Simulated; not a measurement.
# Zr3Ir: one candidate structure

Aim: relax Zr3Ir from this start, BiF3 (D0_3) type (Fm-3m, No. 225), and see where it ends.

Program: an electronic-structure code. Level of theory: DFT PBE, scalar-relativistic, plane waves, PAW. These are calculated values, not measurements.

## (1) The structure to begin with

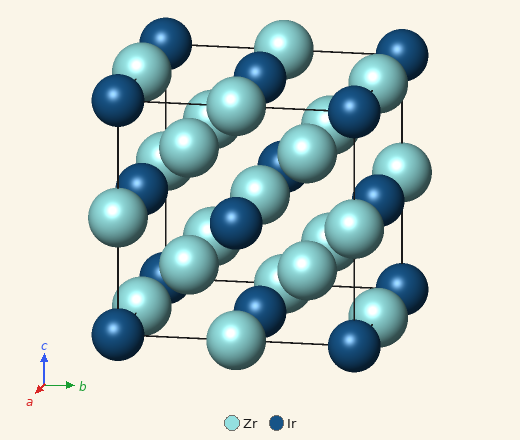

Start, viewed slightly off an axis; zirconium light teal, iridium blue. Atoms on the faces are drawn again on the opposite ones. The cell drawn here is the conventional one.

As a file:

```
CELL_PARAMETERS angstrom
0.00000 3.53206 3.53206
3.53206 0.00000 3.53206
3.53206 3.53206 0.00000
ATOMIC_POSITIONS crystal
Zr 0.50000 0.50000 0.50000
Zr 0.25000 0.25000 0.25000
Zr 0.75000 0.75000 0.75000
Ir 0.00000 0.00000 0.00000
```

## (2) Probe: one point at the start

input.yaml reads:

```yaml
crystal:
  lattice:
    - [0.0, 3.5320609034, 3.5320609034]
    - [3.5320609034, 0.0, 3.5320609034]
    - [3.5320609034, 3.5320609034, 0.0]
  atoms:
    - { symbol: Zr, position: [0.5, 0.5, 0.5] }
    - { symbol: Zr, position: [0.25, 0.25, 0.25] }
    - { symbol: Zr, position: [0.75, 0.75, 0.75] }
    - { symbol: Ir, position: [0.0, 0.0, 0.0] }
basis:
  ecutwfc: 420
kpoints:
  mp_grid: { grid: [4, 4, 4] }
hamiltonian:
  xc: pbe
scf:
  occupations: { method: gaussian, width: 0.1 }
  lower_state_search: "off"
output:
  forces: true
  stress: true
  eigenvalues: true
```

Started as:

```bash
$ dft run input.yaml --threads 1 --pin off --max-ram 2560MiB --backend cpu --events-out ev --progress --plain --runs-dir out
```

What it wrote, shortened:

```text
[...]
SCF converged after 6 iterations
Free energy (F): -24487.778136 eV
[...]
E sigma→0 (E₀):  -24487.759103 eV
Entropy (-TS):   -0.038065 eV (-9.516 meV/atom)
Fermi energy:    14.669859 eV
[...]
--- Forces (eV/Å), atoms counted from 1 ---
  atom   1  Zr     0.00000000     0.00000000     0.00000000
  atom   2  Zr     0.00000000     0.00000000     0.00000000
  atom   3  Zr     0.00000000    -0.00000000    -0.00000000
  atom   4  Ir    -0.00000000     0.00000000    -0.00000000
[...]
--- Stress (GPa, compression-positive) ---
      -13.221636       0.000000      -0.000000
        0.000000     -13.221636      -0.000000
        0.000000       0.000000     -13.221636
  P = ⅓ Tr σ = -13.2216 GPa (-132.216 kbar)
--- Band table (eV; the first three rows and the last of 8) ---
[...]
```

Run time: 3 s. Hardware: 1 thread of Arm Neoverse V1, shared host; peak memory 0.34 GiB.

From the probe: pressure -13.2 GPa, largest force 0.00 eV/Å, gap on this mesh none (metal). With stress or forces this large, a rough relaxation on a coarse mesh goes ahead of the careful one.

## (3) A loose first relaxation

input.yaml: that of step 2 with these lines changed.

```diff
@@ -23 +23,6 @@
   eigenvalues: true
+relax:
+  adjacent_minimum: "off"
+  f_tol: 0.04
+  max_steps: 70
+  cell: { stress_tol: 0.4 }
```

Started as:

```bash
$ dft run input.yaml --threads 1 --pin off --max-ram 2560MiB --backend cpu --events-out ev --progress --plain --runs-dir out
```

What it wrote:

```text
Warning: RAYON_NUM_THREADS=1 ignored (pool sized by the plan → 1); use --threads N
Engine: dft, aarch64-unknown-linux-gnu
Pseudopotentials: kind: paw
Pseudopotential: Zr, paw, valence charge 12, recommended cutoff 420 eV (normal), Zr.paw
Pseudopotential: Ir, paw, valence charge 17, recommended cutoff 420 eV (normal), Ir.paw
Functional definition: PBE
  parameter kappa = 0.804
  parameter beta = 0.06672455060314922
  exchange = pbe_x(kappa = kappa, mu = beta*pi^2/3)
  correlation = pbe_c(beta = beta)
Crystal: 4 atoms, lattice volume = 88.128 Å³
Basis set: ecut = 420 eV, 1759 PW (Γ), exchange–correlation on 72×72×72 points (8 copies of the dense FFT grid, shifted against one another)
Bands: 32, of which v1, the nominal top of the filled ones, is band 27 counted from 1 (26 counted from 0)
Symmetry: 48 space group operations
Space group: Fm-3m (ITA 225), of the structure as read, at distance tolerance 4.5e-5 Å
k-points: 8 of 64
Non-local potential: Zr, projectors of the file, l = 0: 3, l = 1: 2, l = 2: 2, l = 3: 2
Non-local potential: Ir, projectors of the file, l = 0: 3, l = 1: 2, l = 2: 2, l = 3: 1
PAW form: soft (Blöchl's): semilocal exchange-correlation on the pseudo side does not see the compensation charge
PAW one-centre angular grid: Zr, 590 points (default); XC on 64 Gauss nodes
PAW one-centre angular grid: Ir, 590 points (default); XC on 64 Gauss nodes
Initial density: superposition of atomic densities (neutral atoms: chi_scale 0, normalization atom), corrected by the library's trained network
Initial wavefunctions: pseudopotential atomic-orbital guess
Functional: x = pbe(κ = 0.804, μ = 0.2195149727645171), c = pbe(β = 0.06672455060314922)
SCF iter   1: F=—  HF=-24487.784400 eV  |F-HF|=—  |Δ(HF+E_count)|=         —  Δρ=4.87e-3  dr2=4.84e-2  ethr=1.77e-3  ⟨swp⟩=3.6  Hψ=800  notcnv=0
preconditioner: auto → Kerker (q_TF=auto, 2.507 Å⁻¹)  [metal: Δε(μ)=0.046 eV  Ē_g=3.368 eV  σ=0.100 eV  W_gap=0.25  n_scr=14 (ndim 8)  ℏωp=18.1 eV  f_vac=0.000  D(μ)=7.47/eV (n_scr^D=88)]
SCF iter   2: F=—  HF=-24487.779692 eV  |F-HF|=—  |Δ(HF+E_count)|=   4.71e-3  Δρ=2.34e-3  dr2=1.08e-2  ethr=9.14e-5  ⟨swp⟩=1.0  Hψ=320  notcnv=0
SCF iter   3: F=—  HF=-24487.778157 eV  |F-HF|=—  |Δ(HF+E_count)|=   1.54e-3  Δρ=4.17e-4  dr2=2.26e-4  ethr=2.04e-5  ⟨swp⟩=1.9  Hψ=316  notcnv=0
SCF iter   4: F=—  HF=-24487.778136 eV  |F-HF|=—  |Δ(HF+E_count)|=   2.14e-5  Δρ=9.54e-5  dr2=1.09e-5  ethr=4.27e-7  ⟨swp⟩=2.1  Hψ=346  notcnv=0
SCF iter   5: F=—  HF=-24487.778136 eV  |F-HF|=—  |Δ(HF+E_count)|=   3.89e-7  Δρ=1.81e-5  dr2=2.20e-7  ethr=2.06e-8  ⟨swp⟩=2.0  Hψ=323  notcnv=0
SCF iter   6: F=-24487.778136 eV  HF=-24487.778136 eV  |F-HF|=1.45e-8  |Δ(HF+E_count)|=   4.46e-8  Δρ=4.04e-6  dr2=2.36e-8  ethr=1.89e-10  ⟨swp⟩=6.1  Hψ=1002  notcnv=0
SCF 1 converged in 6 iterations: F = -24487.778136 eV  dr2 = 2.36e-8
relax step   1: F+E_penalty+E_count = -24487.77813597 eV  Δ(F+E_penalty+E_count) = +0.000e0 eV  max|allowed force component| = 1.793e-17 eV/Å  Δτ_max = 0.0000 Å  P = -13.222 GPa  Ω = 88.128 Å³  (6 SCF iters, dr2 threshold 1.00e-7 eV, accepted)
Crystal: 4 atoms, lattice volume = 75.795 Å³
Basis set: ecut = 420 eV, 1459 PW (Γ), exchange–correlation on 72×72×72 points (8 copies of the dense FFT grid, shifted against one another)
Initial density: handed on by an earlier stage of this run
Initial wavefunctions: those handed on with the density
SCF iter   1: F=—  HF=-24488.449460 eV  |F-HF|=—  |Δ(HF+E_count)|=         —  Δρ=3.30e-2  dr2=2.01e0  ethr=3.10e-3  ⟨swp⟩=6.5  Hψ=955  notcnv=0
preconditioner: auto → Kerker (q_TF=auto, 2.570 Å⁻¹)  [metal: Δε(μ)=0.067 eV  Ē_g=3.844 eV  σ=0.100 eV  W_gap=0.36  n_scr=14 (ndim 8)  ℏωp=19.5 eV  f_vac=0.000  D(μ)=7.88/eV (n_scr^D=112)]
SCF iter   2: F=—  HF=-24488.277981 eV  |F-HF|=—  |Δ(HF+E_count)|=   1.71e-1  Δρ=1.53e-2  dr2=4.61e-1  ethr=3.10e-3  ⟨swp⟩=1.2  Hψ=323  notcnv=0
SCF iter   3: F=—  HF=-24488.226542 eV  |F-HF|=—  |Δ(HF+E_count)|=   5.14e-2  Δρ=2.06e-3  dr2=5.16e-3  ethr=8.69e-4  ⟨swp⟩=2.0  Hψ=347  notcnv=0  defer=1
SCF iter   4: F=—  HF=-24488.225625 eV  |F-HF|=—  |Δ(HF+E_count)|=   9.18e-4  Δρ=4.00e-4  dr2=4.87e-5  ethr=9.74e-6  ⟨swp⟩=2.0  Hψ=484  notcnv=0  defer=2
SCF iter   5: F=—  HF=-24488.225621 eV  |F-HF|=—  |Δ(HF+E_count)|=   3.53e-6  Δρ=8.25e-5  dr2=4.05e-6  ethr=9.19e-8  ⟨swp⟩=2.0  Hψ=460  notcnv=0  defer=4
SCF iter   6: F=-24488.225621 eV  HF=-24488.225621 eV  |F-HF|=9.60e-9  |Δ(HF+E_count)|=   3.49e-8  Δρ=1.60e-5  dr2=1.38e-7  ethr=7.55e-10  ⟨swp⟩=6.4  Hψ=1073  notcnv=0
SCF 2 converged in 6 iterations: F = -24488.225621 eV  dr2 = 1.38e-7
relax step   2: F+E_penalty+E_count = -24488.22562104 eV  Δ(F+E_penalty+E_count) = -4.475e-1 eV  max|allowed force component| = 8.789e-17 eV/Å  Δτ_max = 0.0000 Å  P = +3.869 GPa  Ω = 75.795 Å³  energy of the carried Pulay correction = +2.042e-3 eV  (6 SCF iters, dr2 threshold 4.00e-7 eV, accepted)
Crystal: 4 atoms, lattice volume = 78.274 Å³
Basis set: ecut = 420 eV, 1471 PW (Γ), exchange–correlation on 72×72×72 points (8 copies of the dense FFT grid, shifted against one another)
iter 1 solved again at ethr=1.77e-4 eV; its pass at ethr=3.10e-3 eV (dr2=9.37e-2 eV) is discarded
SCF iter   1: F=—  HF=-24488.260254 eV  |F-HF|=—  |Δ(HF+E_count)|=         —  Δρ=7.13e-3  dr2=9.93e-2  ethr=1.77e-4  ⟨swp⟩=1.0  Hψ=1201  notcnv=0
preconditioner: auto → Kerker (q_TF=auto, 2.557 Å⁻¹)  [metal: Δε(μ)=0.090 eV  Ē_g=3.853 eV  σ=0.100 eV  W_gap=0.41  n_scr=14 (ndim 8)  ℏωp=19.2 eV  f_vac=0.000  D(μ)=6.79/eV (n_scr^D=64)]
SCF iter   2: F=—  HF=-24488.251115 eV  |F-HF|=—  |Δ(HF+E_count)|=   9.14e-3  Δρ=3.17e-3  dr2=2.13e-2  ethr=1.77e-4  ⟨swp⟩=1.2  Hψ=258  notcnv=0
SCF iter   3: F=—  HF=-24488.248639 eV  |F-HF|=—  |Δ(HF+E_count)|=   2.48e-3  Δρ=4.48e-4  dr2=1.95e-4  ethr=4.02e-5  ⟨swp⟩=2.0  Hψ=278  notcnv=0
SCF iter   4: F=—  HF=-24488.248598 eV  |F-HF|=—  |Δ(HF+E_count)|=   4.09e-5  Δρ=6.93e-5  dr2=6.27e-6  ethr=3.69e-7  ⟨swp⟩=2.0  Hψ=458  notcnv=0
iter 5 did not close the SCF: its close was put off for the readings that it lacked (scf_convergence_deferred on its scf_iter line)
SCF iter   5: F=-24488.248598 eV  HF=-24488.248598 eV  |F-HF|=1.41e-7  |Δ(HF+E_count)|=   1.94e-7  Δρ=1.42e-5  dr2=1.99e-7  ethr=1.18e-8  ⟨swp⟩=2.0  Hψ=305  notcnv=0
SCF iter   6: F=-24488.248598 eV  HF=-24488.248598 eV  |F-HF|=1.07e-9  |Δ(HF+E_count)|=   1.18e-8  Δρ=2.18e-6  dr2=3.20e-9  ethr=3.76e-10  ⟨swp⟩=2.2  Hψ=794  notcnv=0
SCF 3 converged in 6 iterations: F = -24488.248598 eV  dr2 = 3.20e-9
relax step   3: F+E_penalty+E_count = -24488.24859797 eV  Δ(F+E_penalty+E_count) = -2.298e-2 eV  max|allowed force component| = 5.320e-17 eV/Å  Δτ_max = 0.0000 Å  P = -0.721 GPa  Ω = 78.274 Å³  energy of the carried Pulay correction = +1.607e-3 eV  (6 SCF iters, dr2 threshold 4.00e-7 eV, accepted)
Crystal: 4 atoms, lattice volume = 77.874 Å³
iter 1 solved again at ethr=4.65e-6 eV; its pass at ethr=3.10e-3 eV (dr2=2.46e-3 eV) is discarded
SCF iter   1: F=—  HF=-24488.249898 eV  |F-HF|=—  |Δ(HF+E_count)|=         —  Δρ=1.13e-3  dr2=2.49e-3  ethr=4.65e-6  ⟨swp⟩=1.0  Hψ=943  notcnv=0
preconditioner: auto → Kerker (q_TF=auto, 2.559 Å⁻¹)  [metal: Δε(μ)=0.038 eV  Ē_g=3.847 eV  σ=0.100 eV  W_gap=0.21  n_scr=14 (ndim 8)  ℏωp=19.3 eV  f_vac=0.000  D(μ)=7.17/eV (n_scr^D=88)]
SCF iter   2: F=—  HF=-24488.249674 eV  |F-HF|=—  |Δ(HF+E_count)|=   2.24e-4  Δρ=5.16e-4  dr2=5.55e-4  ethr=4.65e-6  ⟨swp⟩=1.1  Hψ=257  notcnv=0
SCF iter   3: F=—  HF=-24488.249611 eV  |F-HF|=—  |Δ(HF+E_count)|=   6.30e-5  Δρ=7.02e-5  dr2=4.49e-6  ethr=1.05e-6  ⟨swp⟩=2.0  Hψ=277  notcnv=0
SCF iter   4: F=—  HF=-24488.249607 eV  |F-HF|=—  |Δ(HF+E_count)|=   3.96e-6  Δρ=1.44e-5  dr2=2.13e-7  ethr=8.47e-9  ⟨swp⟩=2.0  Hψ=459  notcnv=0
iter 5 did not close the SCF: its close was put off for the readings that it lacked (scf_convergence_deferred on its scf_iter line)
SCF iter   5: F=-24488.249607 eV  HF=-24488.249607 eV  |F-HF|=3.74e-9  |Δ(HF+E_count)|=   1.35e-8  Δρ=3.08e-6  dr2=6.65e-9  ethr=4.01e-10  ⟨swp⟩=2.1  Hψ=318  notcnv=0
SCF iter   6: F=-24488.249607 eV  HF=-24488.249607 eV  |F-HF|=7.28e-12  |Δ(HF+E_count)|=  8.33e-10  Δρ=4.22e-7  dr2=9.15e-11  ethr=1.26e-11  ⟨swp⟩=1.0  Hψ=735  notcnv=0
SCF 4 converged in 6 iterations: F = -24488.249607 eV  dr2 = 9.15e-11
relax step   4: F+E_penalty+E_count = -24488.24960676 eV  Δ(F+E_penalty+E_count) = -1.009e-3 eV  max|allowed force component| = 3.238e-17 eV/Å  Δτ_max = 0.0000 Å  P = -0.029 GPa  Ω = 77.874 Å³  energy of the carried Pulay correction = +1.676e-3 eV  (6 SCF iters, dr2 threshold 4.00e-7 eV, accepted)
Initial wavefunctions: pseudopotential atomic-orbital guess (no wavefunctions were taken with the density)
iter 1 solved again at ethr=3.06e-8 eV; its pass at ethr=3.10e-3 eV (dr2=1.62e-5 eV) is discarded
SCF iter   1: F=—  HF=-24488.247622 eV  |F-HF|=—  |Δ(HF+E_count)|=         —  Δρ=2.21e-4  dr2=5.50e-6  ethr=3.06e-8  ⟨swp⟩=3.0  Hψ=1573  notcnv=0
preconditioner: auto → Kerker (q_TF=auto, 2.559 Å⁻¹)  [metal: Δε(μ)=0.038 eV  Ē_g=3.852 eV  σ=0.100 eV  W_gap=0.21  n_scr=14 (ndim 8)  ℏωp=19.3 eV  f_vac=0.000  D(μ)=7.12/eV (n_scr^D=88)]
SCF iter   2: F=—  HF=-24488.247620 eV  |F-HF|=—  |Δ(HF+E_count)|=   2.46e-6  Δρ=1.15e-4  dr2=1.41e-6  ethr=1.04e-8  ⟨swp⟩=2.0  Hψ=264  notcnv=0
SCF iter   3: F=—  HF=-24488.247622 eV  |F-HF|=—  |Δ(HF+E_count)|=   1.63e-6  Δρ=4.99e-6  dr2=5.57e-9  ethr=2.66e-9  ⟨swp⟩=2.0  Hψ=435  notcnv=0
iter 4 did not close the SCF: its close was put off for the readings that it lacked (scf_convergence_deferred on its scf_iter line)
SCF iter   4: F=-24488.247622 eV  HF=-24488.247622 eV  |F-HF|=2.80e-10  |Δ(HF+E_count)|=   5.25e-9  Δρ=1.25e-6  dr2=8.30e-10  ethr=1.05e-11  ⟨swp⟩=2.0  Hψ=288  notcnv=0
iter 5 did not close the SCF: its close was put off for the readings that it lacked (scf_convergence_deferred on its scf_iter line)
SCF iter   5: F=-24488.247622 eV  HF=-24488.247622 eV  |F-HF|=1.09e-11  |Δ(HF+E_count)|=  1.06e-10  Δρ=2.23e-7  dr2=3.49e-11  ethr=1.57e-12  ⟨swp⟩=1.6  Hψ=261  notcnv=0
SCF iter   6: F=-24488.247622 eV  HF=-24488.247622 eV  |F-HF|=0.00e0  |Δ(HF+E_count)|=  7.28e-12  Δρ=2.32e-8  dr2=2.10e-13  ethr=1.00e-12  ⟨swp⟩=2.0  Hψ=693  notcnv=0
SCF 5 converged in 6 iterations: F = -24488.247622 eV  dr2 = 2.10e-13
relax step   5: F+E_penalty+E_count = -24488.24762160 eV  Δ(F+E_penalty+E_count) = +1.985e-3 eV  max|allowed force component| = 4.163e-17 eV/Å  Δτ_max = 0.0000 Å  P = -0.022 GPa  Ω = 77.874 Å³  stress off target by 2.22e-2 GPa  SCF on the basis re-selected at this cell (its energy is not comparable with the rows above)  (6 SCF iters)
basis re-selected at this cell: Δ(F+E_penalty+E_count) = +1.985e-3 eV, ΔP = +0.006 GPa vs the last step (what re-selecting the basis moved, of the pressure what is left beyond the Pulay correction that the steps carried, after the strain that the cell walked since its last selection, with what the two solves' SCF thresholds leave and, on support functions, any second-order correction that the steps lacked; it is no measure of the basis error at this ecutwfc). This SCF's stress stands 2.22e-2 GPa from its target on what of the cell is left free (relax.cell.stress_tol is 4.00e-1 GPa) and its largest allowed force component is 4.16e-17 eV/Å (relax.f_tol is 4.00e-2 eV/Å): within both
SCF converged after 6 iterations
Free energy (F): -24488.247622 eV
Harris-Foulkes:  -24488.247622 eV  (|F-HF|=0.00e0)
Internal energy: -24488.212037 eV  (E = F + TS)
E sigma→0 (E₀):  -24488.229829 eV
Entropy (-TS):   -0.035585 eV (-8.896 meV/atom)
Fermi energy:    16.975771 eV
--- Per-component energies (eV) ---
  E_band       = -389.698322
  E_kinetic    = 1624.812982
  E_local      = -3189.650523  (includes V_loc(G=0)·N_el)
  E_nonlocal   = 314.574516
  E_hartree    = 1104.644014
  E_xc         = -754.544138
  E_vxc        = -875.099133  (∫ρ·V_xc dr)
  E_paw        = -18085.839583  (= ΣΔE_a)
  E_vpaw       = -473.624323  (= ΣTr[D̂ρ^β])
  E_aug_tail   = 0.000138  (compensation charges beyond the density's cutoff)
  E_ewald      = -5502.209443
  E_smearing   = -0.035585  (= −TS)
  E_closure    = 0.000000  (closes the sum)
  Σ components = -24488.247622   (vs F -24488.247622, Δ=0.00e0)
--- Forces (eV/Å), atoms counted from 1 ---
  atom   1  Zr     0.00000000    -0.00000000     0.00000000
  atom   2  Zr    -0.00000000     0.00000000     0.00000000
  atom   3  Zr     0.00000000     0.00000000    -0.00000000
  atom   4  Ir     0.00000000    -0.00000000    -0.00000000
  max |Σ_I F_I| component: 4.16e-17 eV/Å
--- Stress (GPa, compression-positive) ---
       -0.022158       0.000000       0.000000
        0.000000      -0.022158      -0.000000
        0.000000      -0.000000      -0.022158
  P = ⅓ Tr σ = -0.0222 GPa (-0.222 kbar)
--- Band table (eV; the first three rows and the last of 8) ---
  k-point 0: bands = ["-75.0059", "-31.8347", "-31.8347", "-31.8347", "-31.4595", "-31.2866", "-31.0259", "-9.6802", "-9.6802", "-9.6802", "-9.5706", "-9.5706", "-9.5706", "-8.9032", "-8.9032", "-8.9032", "10.4240", "12.9308", "12.9308", "14.4057", "14.4057", "14.4057", "15.8789", "15.8789", "15.8789", "17.4559", "17.4559", "17.4559", "17.8879", "17.8879", "21.4795", "21.4795"]
  k-point 1: bands = ["-75.0059", "-31.8475", "-31.8348", "-31.8348", "-31.4088", "-31.2965", "-31.0551", "-9.7961", "-9.7852", "-9.7852", "-9.4794", "-9.4794", "-9.3734", "-8.9905", "-8.8865", "-8.8865", "11.2579", "13.4442", "13.4442", "13.9835", "14.3236", "14.3236", "15.3210", "15.7381", "15.7381", "16.9705", "16.9705", "17.6833", "18.3518", "18.3518", "19.4169", "20.7262"]
  k-point 2: bands = ["-75.0059", "-31.8576", "-31.8349", "-31.8349", "-31.3360", "-31.3248", "-31.0908", "-9.8454", "-9.8454", "-9.7625", "-9.4350", "-9.4350", "-9.4343", "-8.9674", "-8.8676", "-8.8676", "12.6679", "13.9934", "14.1137", "14.1908", "14.1908", "14.3177", "14.3177", "15.4453", "15.4453", "16.2444", "16.3875", "16.3875", "18.9161", "18.9161", "19.8287", "19.8287"]
  k-point 7: bands = ["-75.0059", "-31.8486", "-31.8486", "-31.8354", "-31.3099", "-31.3099", "-31.1274", "-10.0421", "-9.7726", "-9.7726", "-9.6028", "-9.2613", "-9.2605", "-8.9426", "-8.9426", "-8.8455", "12.6932", "13.4486", "13.4844", "13.4844", "14.3924", "14.6074", "15.5108", "15.5108", "16.6436", "16.7898", "17.0081", "17.0081", "17.7041", "18.8013", "18.8013", "19.6259"]
--- Relaxed structure (4 steps of the walk, 4 accepted, 1 SCFs on fresh bases) ---
  F+E_penalty+E_count = -24488.24762160 eV   max|allowed force component| = 4.163e-17 eV/Å   (the final SCF, on the basis selected at the relaxed cell)
  cell:  # Å, volume = 77.8740 Å³
    - [-6.942444394820241e-34, 3.3893848094704557, 3.3893848094704557]
    - [3.3893848094704557, 4.649526980017226e-34, 3.3893848094704557]
    - [3.3893848094704557, 3.3893848094704557, -1.2738430082238992e-35]
  atoms:
    - { symbol: Zr, position: [0.5, 0.5, 0.5] }
    - { symbol: Zr, position: [0.25, 0.25, 0.25] }
    - { symbol: Zr, position: [0.7500000000000001, 0.7500000000000001, 0.7500000000000001] }
    - { symbol: Ir, position: [-8.691763317796501e-34, 9.77893262707703e-34, 4.6352461921969565e-34] }
```

Run time: 10 s. Hardware: 1 thread of Arm Neoverse V1, shared host; peak memory 0.35 GiB.

The steps of the relaxation:

```csv
step,energy from step 1 (eV/cell),largest force component (eV/Å),pressure (GPa),volume (Å³)
1,0.0000,0.0000,-13.22,88.13
2,-0.4475,0.0000,3.87,75.80
3,-0.4705,0.0000,-0.72,78.27
4,-0.4715,0.0000,-0.03,77.87
5,-0.4695,0.0000,-0.02,77.87
```

Step 1 is the start. Step 5 repeats the geometry before it on a plane-wave basis chosen anew for that cell, so its energy need not be comparable with the rows above.

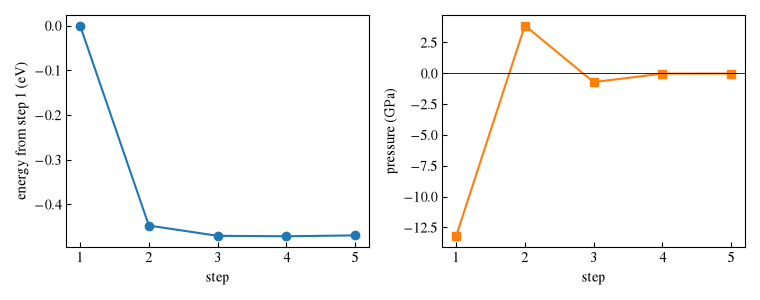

Energy and pressure along the relaxation.

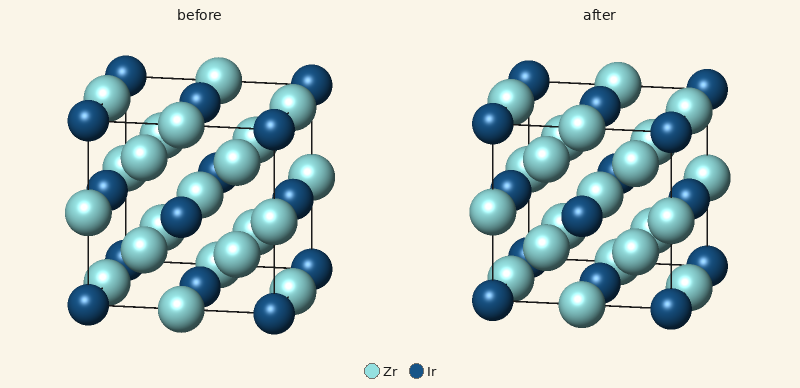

The structure before (left) and after (right) the relaxation, drawn at the same scale.

Lengths and angles in the start's conventional setting:

|  | before | after | change |
| --- | --- | --- | --- |
| a (Å) | 7.064 | 6.779 | -4.0 % |
| b (Å) | 7.064 | 6.779 | -4.0 % |
| c (Å) | 7.064 | 6.779 | -4.0 % |
| volume (Å³/atom) | 22.03 | 19.47 | -11.6 % |
| shortest distance (Å) | 3.059 | 2.935 | -4.0 % |
| space group (0.01 Å) | Fm-3m | Fm-3m | same |

Forces and stress were held to the start's 48 operations: a distortion of lower symmetry was not tested.

(Continued in part 2 of 2.)
